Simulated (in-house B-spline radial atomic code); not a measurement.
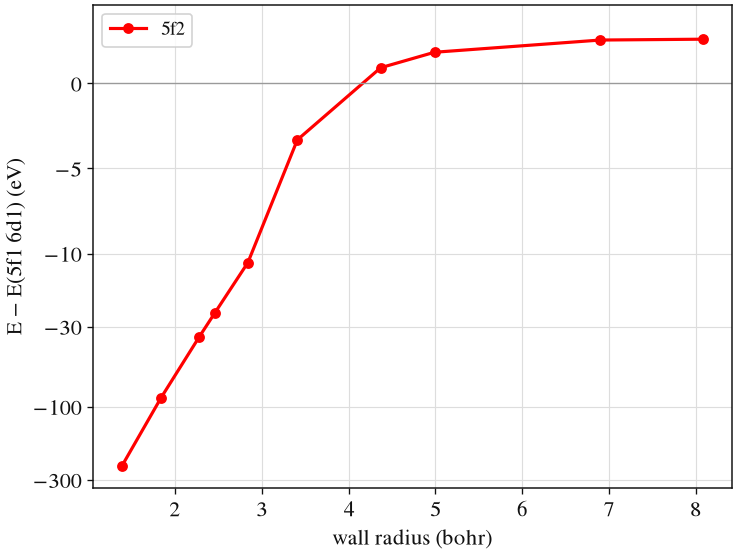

The thorium ion Th²⁺; electrons: [Rn] 5f1 6d1 (high spin). It is put inside a hard spherical wall of varying radius. The calculation used an in-house B-spline radial code at this level: scalar-relativistic (spin-free one-electron X2C) Hartree-Fock, spin-polarised, average of configuration, Fermi nucleus, hard spherical wall, basis-set limit. The plot shows the energy of another filling against the starting one at the same radius, on a scale that is linear within ±10 eV and logarithmic beyond.

Does confinement change the order of these fillings?

Against 5f1 6d1: 5f2 lies 2.60 eV above it at 8.08 bohr and crosses it between 4.37 and 3.41 bohr, ending at −243.0 eV at 1.39 bohr. At the tightest wall the lowest of the fillings run is 5f2; others weren't tried.

Run times: 20 timed runs behind this took 0.26 to 0.41 s of wall time each (median 0.32 s), on one thread (processor not recorded).
